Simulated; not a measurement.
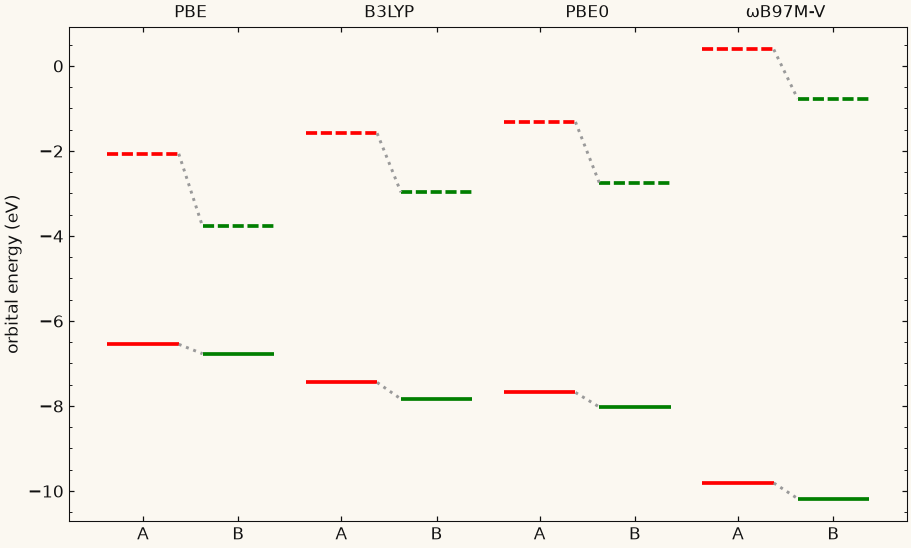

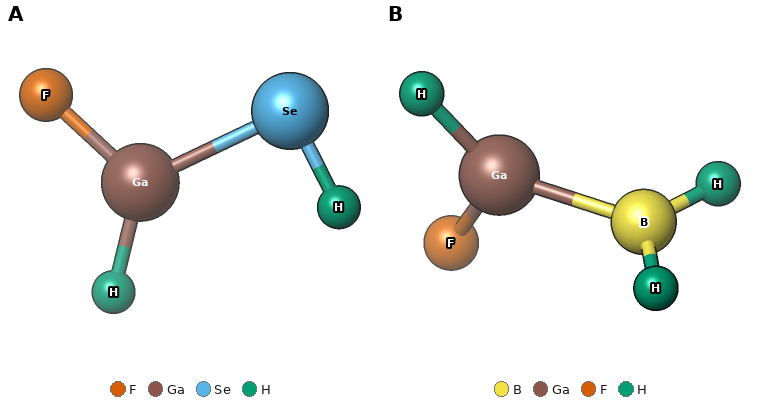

One change: A, GaH₂SeF (SMILES [F][GaH][SeH]), becomes B, GaBH₃F (SMILES [BH2][GaH][F]). SeH on Ga is replaced by BH₂. HOMO (solid) and LUMO (dashed) computed in def2-TZVPP at PBE0-D4/def2-TZVP geometries, both minima by their frequencies, gas phase. Empty levels above zero depend strongly on the basis.

What does the change do to HOMO and LUMO?

Answer. PBE: the HOMO falls by 0.22 eV, the LUMO falls by 1.71 eV, and the separation goes from 4.48 to 2.99 eV. B3LYP: the HOMO falls by 0.39 eV, the LUMO falls by 1.39 eV, and the separation goes from 5.86 to 4.86 eV. PBE0: the HOMO falls by 0.34 eV, the LUMO falls by 1.43 eV, and the separation goes from 6.36 to 5.28 eV. ωB97M-V: the HOMO falls by 0.37 eV, the LUMO falls by 1.16 eV, and the separation goes from 10.20 to 9.41 eV.

Do the functionals agree on the effect?

Answer. They agree on the direction for both levels; the HOMO shift lies between −0.39 and −0.22 eV and the LUMO shift between −1.71 and −1.16 eV, while the separations themselves differ by up to 6.4 eV between functionals.
